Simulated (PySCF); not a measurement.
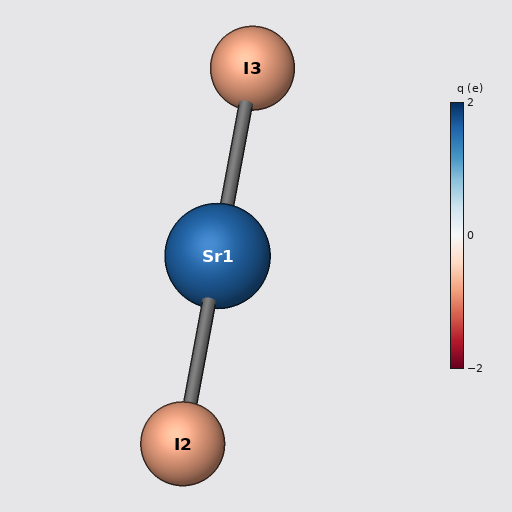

Atoms are coloured by their atomic polar tensor charges. Computed geometry: PBE0/def2-TZVP with core potentials optimisation. Method: RKS-based PBE0, Sr def2-TZVP with ECP28, I def2-TZVP with ECP28; scalar-relativistic core potentials; density fitting (PySCF 2.14.0).

Give the atomic polar tensor charges atom by atom.

```json
{"atom": "Sr1", "value (e)": "1.58"}
{"atom": "I2", "value (e)": "−0.79"}
{"atom": "I3", "value (e)": "−0.79"}
```

The run warned: a mode under 25 cm-1 is near the numerical noise.

Its softest mode lies under 30 cm⁻¹, so another, bent or twisted shape can't be ruled out.

Timing: the PySCF run behind this (3 atoms in its input) took 20 s of wall time on 4 threads of Arm Neoverse V2. The host was shared with other jobs.
